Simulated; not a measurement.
# A vibronic line shape, S = 22.4

A model of a colour centre with displaced harmonic modes; the modes are chosen for illustration and stand for no material. The left panel shows one vibration and how strongly an electronic transition excites it, the right one the spectrum that follows, at 150 K, 200 K and 600 K. The transition without any vibration lies at 3.792 eV (dashed).

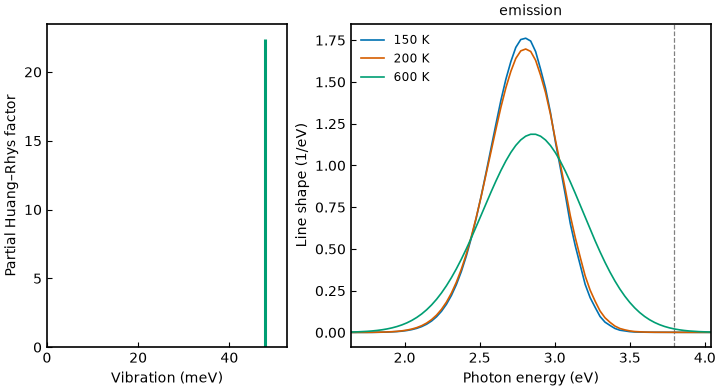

The Huang–Rhys factor is 22.40, the mean number of quanta that the transition leaves behind at low temperature, and the relaxation energy 1.07 eV. At absolute zero the zero-phonon line has a share exp(−22.40) = 1.9 × 10⁻¹⁰ of the line shape, before the factor of the photon energy that emission and absorption add, so the spectrum is all sideband. From 150 K to 600 K the emission's width at half height goes from 495 to 759 meV.

Values given without a source come from calculations.

Run time: 0.94 s on 1 thread of Arm Neoverse N1, shared host (sum-sidebands (post-processing)).
